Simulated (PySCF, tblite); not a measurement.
# C₅H₁₁BrGeSi: geometry, infrared bands and NMR shifts

Aim: predict the infrared bands and NMR shifts of C₅H₁₁BrGeSi (`CC(C)[SiH2]C#[C][GeH2][Br]`).

The runs use tblite 0.8.0 and PySCF 2.14.0, with density-fitted response routines of our own; the level of theory stands in each step. All values are computed, except where a source is named. Atoms are numbered from 0 throughout.

## 1. The starting structure

19 atoms, charge 0, multiplicity 1; geometry from: force field or distance geometry start.

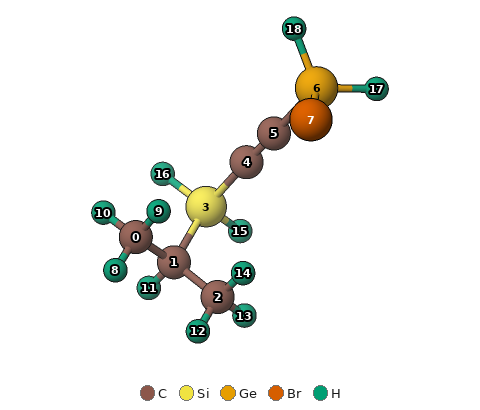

The starting geometry (carbon brown, silicon yellow, germanium amber, bromine orange, hydrogen teal), atoms numbered; sticks join atoms by distance.

## 2. Optimising the geometry with GFN2-xTB

The job: settings as JSON, then the geometry in Å.

```
{"job": {"kind": "relax", "xc": "GFN2-xTB", "basis": "xTB"}, "charge": 0, "multiplicity": 1}
C     -1.538600    -0.709700     1.404900
C     -1.477600     0.732600     0.870200
C     -1.985200     0.808800    -0.552600
Si     0.292200     1.381300     0.969000
C      1.384100     0.356500    -0.050600
C      2.096300    -0.322300    -0.750400
Ge     3.219100    -1.392500    -1.837900
Br     1.944500    -3.058100    -2.829100
H     -2.593800    -1.067400     1.389700
H     -0.932800    -1.389700     0.787500
H     -1.188900    -0.751500     2.453900
H     -2.107400     1.372900     1.527300
H     -3.056600     0.474900    -0.587000
H     -1.950700     1.861500    -0.919900
H     -1.391800     0.182700    -1.232700
H      0.328000     2.766900     0.517900
H      0.757200     1.323800     2.375100
H      3.871000    -0.521700    -2.930400
H      4.321200    -2.039800    -0.953000
```

The run is started by

```console
OMP_NUM_THREADS=1 python probes_run.py task.json out
```

This one command runs all jobs of the session in turn.

Standard output:

```text
step      E/eV     max force
  0    -653.68661    1.471
  1    -653.77423    0.775
  2    -653.79169    1.856
  3    -653.81706    0.512
  4    -653.82528    0.263
  5    -653.83249    0.155
  6    -653.83575    0.153
  7    -653.83836    0.128
  8    -653.84034    0.123
  9    -653.84210    0.141
 10    -653.84370    0.134
 11    -653.84475    0.078
 12    -653.84519    0.059
 13    -653.84543    0.053
 14    -653.84574    0.057
 15    -653.84613    0.067
 16    -653.84649    0.045
 17    -653.84671    0.032
 18    -653.84685    0.033
 19    -653.84698    0.034
 20    -653.84713    0.034
 21    -653.84729    0.031
 22    -653.84745    0.030
 23    -653.84762    0.030
 24    -653.84781    0.032
 25    -653.84801    0.032
 26    -653.84820    0.029
 27    -653.84836    0.030
 28    -653.84849    0.030
 29    -653.84859    0.026
 30    -653.84869    0.027
 31    -653.84879    0.029
 32    -653.84894    0.044
 33    -653.84911    0.043
 34    -653.84926    0.033
 35    -653.84937    0.029
 36    -653.84947    0.026
 37    -653.84958    0.038
 38    -653.84971    0.035
 39    -653.84984    0.028
 40    -653.84995    0.028
 41    -653.85006    0.036
 42    -653.85017    0.032
 43    -653.85027    0.024
 44    -653.85035    0.020
 45    -653.85040    0.017
 46    -653.85044    0.019
 47    -653.85050    0.031
 48    -653.85059    0.038
 49    -653.85070    0.033
 50    -653.85084    0.037
 51    -653.85101    0.034
 52    -653.85119    0.029
 53    -653.85136    0.031
 54    -653.85152    0.029
 55    -653.85169    0.029
 56    -653.85190    0.050
 57    -653.85216    0.065
 58    -653.85243    0.057
 59    -653.85267    0.029
 60    -653.85289    0.033
 61    -653.85317    0.049
 62    -653.85355    0.077
 63    -653.85402    0.082
 64    -653.85444    0.058
 65    -653.85470    0.028
 66    -653.85484    0.024
 67    -653.85493    0.024
 68    -653.85501    0.027
 69    -653.85508    0.018
 70    -653.85511    0.009
```

Along the way: (not every step is listed)

```tsv
step	energy from step 0 (eV)	largest force (eV/Å)
0	0.0000	1.4713
1	-0.0876	0.7748
2	-0.1051	1.8564
3	-0.1304	0.5122
4	-0.1387	0.2625
5	-0.1459	0.1548
6	-0.1491	0.1535
7	-0.1517	0.1280
8	-0.1537	0.1234
13	-0.1588	0.0526
18	-0.1602	0.0335
23	-0.1610	0.0299
28	-0.1619	0.0296
33	-0.1625	0.0428
38	-0.1631	0.0355
43	-0.1637	0.0242
48	-0.1640	0.0376
53	-0.1648	0.0308
58	-0.1658	0.0570
63	-0.1674	0.0820
65	-0.1681	0.0282
66	-0.1682	0.0237
67	-0.1683	0.0236
68	-0.1684	0.0267
69	-0.1685	0.0185
70	-0.1685	0.0092
```

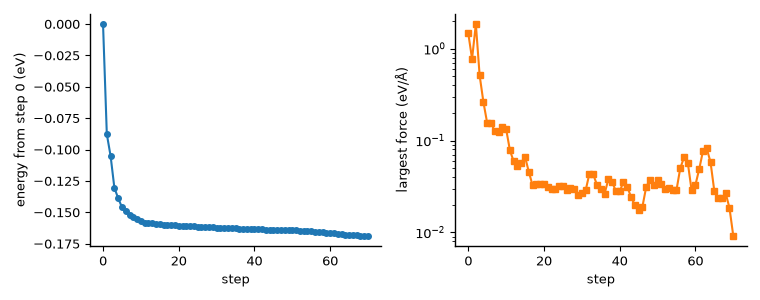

Energy and force, step by step.

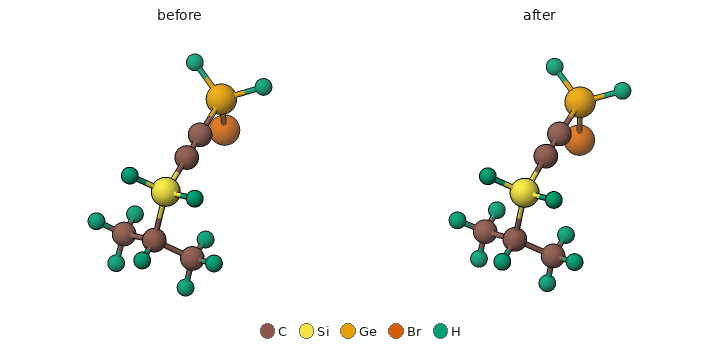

The geometry before (left) and after (right).

Distances of close pairs at the start and the end, largest changes first:

```tsv
bond	before (Å)	after (Å)	change (Å)
Ge6–H18	1.555	1.507	-0.047
Si3–C4	1.812	1.858	+0.047
Ge6–Br7	2.320	2.277	-0.042
Ge6–H17	1.542	1.507	-0.034
C2–H12	1.123	1.089	-0.033
C2–H13	1.115	1.088	-0.027
C1–Si3	1.888	1.913	+0.025
C0–H8	1.114	1.089	-0.025
```

The final coordinates are the input of the step that follows.

## 3. Harmonic vibrations with GFN2-xTB

The job: settings as JSON, then the geometry in Å.

```
{"job": {"kind": "ir", "xc": "GFN2-xTB", "basis": "xTB"}, "charge": 0, "multiplicity": 1}
C     -1.464887    -0.742646     1.347025
C     -1.450527     0.704657     0.857634
C     -1.908714     0.765226    -0.598654
Si     0.275302     1.499057     1.079795
C      1.442533     0.494394     0.039922
C      2.141155    -0.203916    -0.661108
Ge     3.114318    -1.373089    -1.792487
Br     1.610349    -2.874558    -2.610997
H     -2.464681    -1.166456     1.260697
H     -0.789473    -1.352229     0.749258
H     -1.155566    -0.809850     2.388347
H     -2.170450     1.270990     1.460704
H     -2.911022     0.351340    -0.701526
H     -1.924915     1.789824    -0.965471
H     -1.239593     0.185381    -1.232112
H      0.299417     2.876168     0.574163
H      0.729134     1.411615     2.472035
H      3.704723    -0.655169    -2.979004
H      4.153094    -2.161488    -1.036459
```

Standard output:

```text
mode    cm-1     km/mol
  1       8.8      1.50
  2      21.8      1.22
  3      35.2      0.17
  4      66.1      3.18
  5     108.2      2.23
  6     194.8     12.28
  7     219.6      0.00
  8     236.7      0.06
  9     239.2      1.20
 10     243.6      0.04
 11     282.6      4.17
 12     297.3     16.22
 13     329.6     14.64
 14     348.2      1.19
 15     423.5      9.07
 16     447.7     76.39
 17     493.9    122.97
 18     561.3      2.44
 19     603.7      5.39
 20     626.0    118.32
 21     669.0    489.46
 22     710.9    246.43
 23     760.8    230.13
 24     781.6    462.39
 25     803.4     54.37
 26     947.0      7.48
 27     947.1      3.01
 28     994.1      0.57
 29    1043.2     18.37
 30    1130.1      1.34
 31    1179.3      1.52
 32    1277.5     16.10
 33    1305.0      0.01
 34    1416.0      2.03
 35    1428.6      0.39
 36    1498.8      0.24
 37    1507.5      1.47
 38    1510.2      1.44
 39    1515.0      2.75
 40    1903.1    229.11
 41    1956.4    367.97
 42    2219.8      2.50
 43    2225.4    420.90
 44    2230.2    219.16
 45    2910.0     61.24
 46    3007.4      0.91
 47    3011.1     90.96
 48    3017.8     17.79
 49    3023.0     53.39
 50    3027.7     40.30
 51    3028.3     17.07
```

Which atoms move in the most intense modes:

```tsv
cm⁻¹	km/mol	atoms
669	489.5	H17 42 %, H18 42 %
711	246.4	H15 26 %, H16 26 %, Si3 11 %
761	230.1	H15 46 %, H16 46 %
782	462.4	C5 22 %, C4 19 %, Si3 18 %, H17 17 %
1903	229.1	H18 50 %, H17 49 %
1956	368.0	H17 50 %, H18 48 %
2225	420.9	H15 69 %, H16 27 %
2230	219.2	H16 70 %, H15 27 %
```

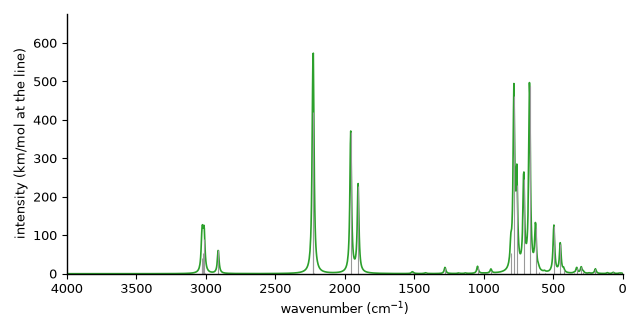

The infrared spectrum from these modes, unscaled. Lines are broadened to a width of 14 cm⁻¹ (Lorentzian).

## 4. Nuclear shieldings: PBE0/pcSseg-1

Same as in step 3 but for these lines:

```diff
@@ -1,2 +1,2 @@
-{"job": {"kind": "ir", "xc": "GFN2-xTB", "basis": "xTB"}, "charge": 0, "multiplicity": 1}
+{"job": {"kind": "nmr", "xc": "PBE0", "basis": "pcSseg-1"}, "charge": 0, "multiplicity": 1}
 C     -1.464887    -0.742646     1.347025
```

Level: GIAO PBE0/pcSseg-1 NMR shielding, non-relativistic, gas phase.

Standard output:

```text
coarse grid: 74256 points
cycle   1  E = -5136.2201841109  dE = -1.250e+00  |g| = 1.202e+00  |ddm| = 4.329e+00
cycle   2  E = -5136.1577937680  dE =  6.239e-02  |g| = 1.150e+00  |ddm| = 1.499e+00
cycle   3  E = -5136.3255575734  dE = -1.678e-01  |g| = 2.741e-01  |ddm| = 1.020e+00
cycle   4  E = -5136.3341618609  dE = -8.604e-03  |g| = 1.746e-01  |ddm| = 2.912e-01
cycle   5  E = -5136.3415638556  dE = -7.402e-03  |g| = 2.646e-02  |ddm| = 1.330e-01
cycle   6  E = -5136.3416934899  dE = -1.296e-04  |g| = 4.012e-03  |ddm| = 2.037e-02
cycle   7  E = -5136.3416961307  dE = -2.641e-06  |g| = 1.282e-03  |ddm| = 5.152e-03
final grid: 153176 points
cycle   8  E = -5136.3416415744  dE =  1.684e-07  |g| = 1.623e-03  |ddm| = 3.075e-03
cycle   9  E = -5136.3416410976  dE =  4.768e-07  |g| = 2.153e-03  |ddm| = 3.327e-03
cycle  10  E = -5136.3416422246  dE = -1.127e-06  |g| = 1.840e-04  |ddm| = 1.873e-03
cycle  11  E = -5136.3416422315  dE = -6.899e-09  |g| = 7.258e-05  |ddm| = 1.783e-04
cycle  12  E = -5136.3416422327  dE = -1.280e-09  |g| = 1.398e-05  |ddm| = 5.867e-05
cycle  13  E = -5136.3416422328  dE = -4.184e-11  |g| = 1.142e-06  |ddm| = 1.058e-05
converged SCF energy = -5136.3416422328

GIAO shielding tensors (ppm)
atom      isotropic    diamagn.    paramagn.     s11        s22        s33       span
  0 C      166.334     249.676     -83.342    152.533    159.556    186.914     34.381
  1 C      169.797     252.939     -83.142    166.091    171.168    172.132      6.040
  2 C      166.336     249.594     -83.258    152.457    159.615    186.935     34.478
  3 Si     405.208     882.681    -477.473    378.217    379.229    458.177     79.960
  4 C       66.742     263.836    -197.094    -27.171    -26.712    254.110    281.282
  5 C       71.561     277.003    -205.442    -36.199    -17.762    268.643    304.841
  6 Ge    1445.817    2750.620   -1304.802   1385.979   1394.408   1557.065    171.085
  7 Br    2743.782    3125.031    -381.249   2522.902   2788.415   2920.028    397.126
  8 H       30.464      31.020      -0.556     26.360     27.679     37.353     10.994
  9 H       30.344      33.571      -3.227     25.432     29.749     35.851     10.419
 10 H       30.486      31.324      -0.837     26.201     27.675     37.583     11.382
 11 H       30.579      31.381      -0.801     26.340     27.870     37.528     11.188
 12 H       30.467      30.984      -0.517     26.365     27.685     37.350     10.985
 13 H       30.486      31.252      -0.767     26.202     27.662     37.593     11.390
 14 H       30.343      33.518      -3.175     25.431     29.751     35.846     10.415
 15 H       27.347      29.816      -2.469     23.764     25.319     32.957      9.193
 16 H       27.352      29.828      -2.476     23.765     25.321     32.970      9.205
 17 H       26.195      25.649       0.545     18.789     21.260     38.536     19.747
 18 H       26.196      25.656       0.540     18.789     21.260     38.539     19.751
```

It took 1.9 min on 1 thread of Arm Neoverse N1, shared host; peak memory 1.2 GiB.

The references, computed at this level on geometries of the same kind, shield at (ppm): 1H TMS 31.72, 13C TMS 186.9, 29Si TMS 349.2, 73Ge GeMe4 1331, 79Br HBr 2622. Their shielding less the atom's gives the shift. The references are single molecules in the gas phase. Atoms listed in one row are averaged.

```tsv
atoms	environment	σ (ppm)	δ (ppm)
C4	alkyne carbon	66.7	120.2
C5	alkyne carbon	71.6	115.4
C0, C2	methyl carbon	166.3	20.6
C1	sp3 CH bonded to Si	169.8	17.1
H17, H18	hydrogen on a germanium bonded to C, Br	26.20	5.52
H15, H16	hydrogen on a silicon bonded to 2 C	27.35	4.37
H8, H9, H10, H12, H13, H14	hydrogen on a methyl carbon	30.43	1.29
H11	hydrogen on an sp3 CH bonded to Si	30.58	1.14
Si3	silicon bonded to 2 C, 2 H	405.2	-56.0
Ge6	germanium bonded to C, Br, 2 H	1446	-115
Br7	bromine bonded to Ge	2744	-122
```

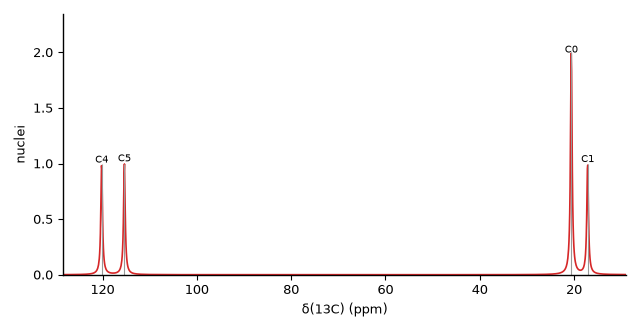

13C lines at the computed shifts, without couplings. Lines are broadened to a width of 0.41 ppm (Lorentzian).

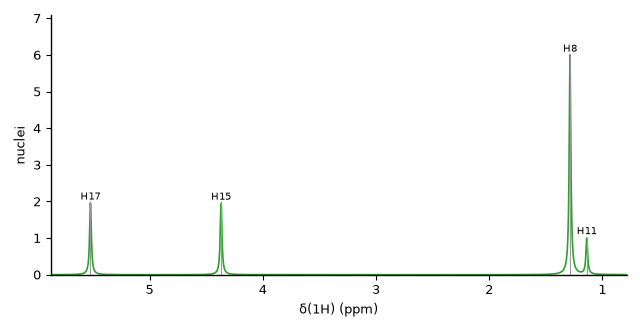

1H lines at the computed shifts, without couplings. Lines are broadened to a width of 0.02 ppm (Lorentzian).

Charges from the same density, by scheme (e):

```tsv
atoms	Mulliken	IAO	Hirshfeld	ESP fit
C0, C2	-0.24	-0.41	-0.12	-0.45
C1	-0.61	-0.35	-0.10	0.18
Si3	0.69	0.76	0.36	0.29
C4	-0.37	-0.29	-0.13	-0.21
C5	-0.29	-0.31	-0.15	-0.03
Ge6	0.65	0.66	0.37	0.08
Br7	-0.36	-0.25	-0.14	-0.14
```

Hirshfeld charges:

C0 -0.12; C1 -0.10; C2 -0.12; Si3 0.36; C4 -0.13; C5 -0.15; Ge6 0.37; Br7 -0.14; H8 0.04; H9 0.04; H10 0.04; H11 0.04; H12 0.04; H13 0.04; H14 0.04; H15 -0.07; H16 -0.07; H17 -0.05; H18 -0.05

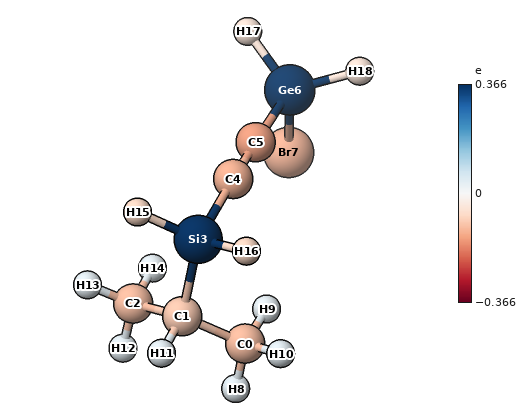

Hirshfeld charges, as colours on the atoms.

Mayer bond orders: C0–C1 1.02, C1–C2 1.02, C1–Si3 0.91, Si3–C4 0.90, C4–C5 2.71, C5–Ge6 0.81, Ge6–Br7 0.92.

## 5. What came out

| quantity | value |
| --- | --- |
| strongest single infrared mode (GFN2-xTB) | 669 cm⁻¹, 489 km/mol |
| zero-point energy (GFN2-xTB) | 84.0 kcal/mol |
| 13C shifts against TMS (PBE0/pcSseg-1, means over atoms taken as alike) | 120.2, 115.4, 20.6, 17.1 ppm |
| 1H shifts against TMS (PBE0/pcSseg-1, means over atoms taken as alike) | 5.52, 4.37, 1.29, 1.14 ppm |
| 29Si shifts against TMS (PBE0/pcSseg-1) | -56.0 ppm |
| 73Ge shifts against GeMe4 (PBE0/pcSseg-1) | -115 ppm |
| 79Br shifts against HBr (PBE0/pcSseg-1) | -122 ppm |

What this shows: Over 70 steps the energy fell by 0.168 eV; of the close pairs, Ge6–H18 changed most, 1.555 to 1.507 Å. No mode is imaginary among the 51: a minimum at this level. The strongest single mode, at 669 cm⁻¹, moves mainly H17 and H18. Unscaled tight-binding wavenumbers are off by several per cent, some by more. Its intensities can rank the bands wrongly. At PBE0/pcSseg-1: Shielding is most anisotropic at Br7 (span 397 ppm, paramagnetic term -381 ppm). Spin-orbit coupling is left out, which matters for shieldings and couplings at and beside the heavy atoms.
